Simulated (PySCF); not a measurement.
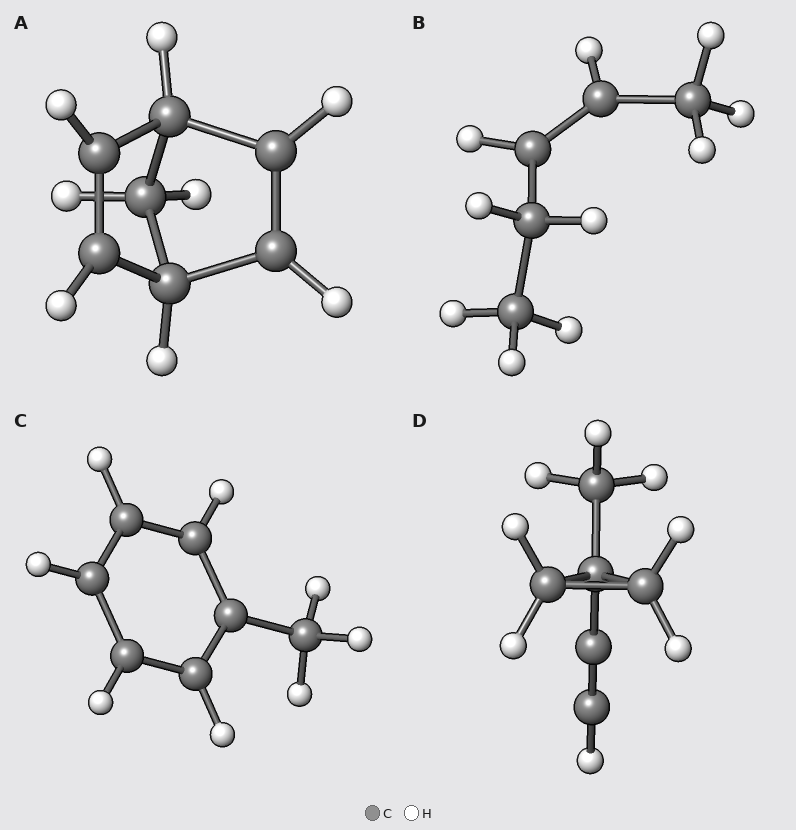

Simulated data, not a measurement (program: PySCF).

> Which panel belongs to which SMILES?
(1) C/C=C\CC
(2) Cc1ccccc1
(3) C1=C[C@H]2C=C[C@@H]1C2
(4) C#CC1(C)CC1

A is (3), B is (1), C is (2), D is (4).

Run times: 4 timed runs behind this (inputs of 14 to 15 atoms) took 21 to 41 s of wall time each, on one thread (processor not recorded).
